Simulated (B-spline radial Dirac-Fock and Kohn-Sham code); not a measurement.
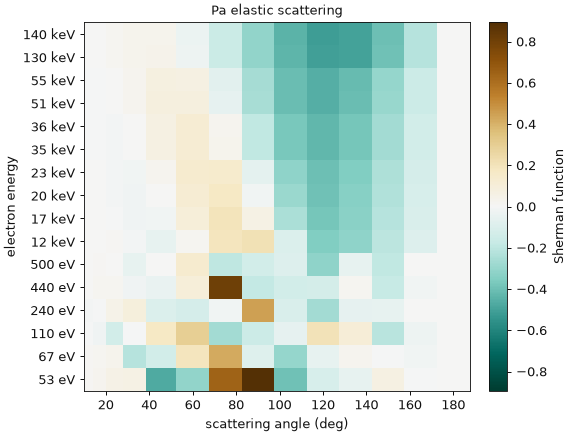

A map of the Sherman function for elastic electron scattering over angle and energy (one row an energy, not to scale). The figure is for atomic Pa. The calculation used Dirac partial waves in the static Dirac–Fock field with Furness–McCarthy exchange, no polarisation or absorption (a B-spline radial code).

> Where on the map is the spin polarisation largest?

The largest polarisation on this grid is S = 0.89 at 53.3 eV and 90°. At the highest energy, 137 keV, the extreme is −0.51 near 120°. The model is rough under about 200 eV.
